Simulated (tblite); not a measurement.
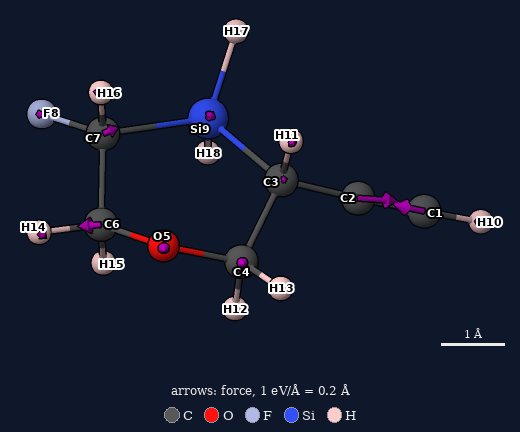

Starting geometry of C6H9FOSi with the computed forces as purple arrows. The picture is a ball-and-stick view, seen from a free direction.

All numbers below come from GFN2-xTB geometry optimisation, gas phase (tblite 0.8.0). 

What follows when this structure is relaxed?

It isn't relaxed: the largest force vector, on C2, is 3.63 eV/Å. The final displacements have little in common with the starting forces (cosine between the two patterns 0.28). Over 59 geometry steps the energy falls by 8.33 kcal/mol. H12 moves most after the best rigid fit: 0.17 Å. Largest moves by element: H 0.17 Å, C 0.09 Å, Si 0.08 Å, F 0.07 Å, O 0.04 Å. Among the contacts that change: O5–C6 1.367 → 1.404 Å, C1–C2 1.232 → 1.197 Å, C3–Si9 1.886 → 1.917 Å, C3–C4 1.513 → 1.541 Å. Bond angles that change, for instance: F8–C7–H16 111.7° → 105.5°, C7–C6–H14 104.7° → 110.5°, C3–C4–H12 114.9° → 109.6°. The run took 1.4 s on 1 thread of Intel(R) Xeon(R) Processor @ 2.50GHz, with other jobs on the host.
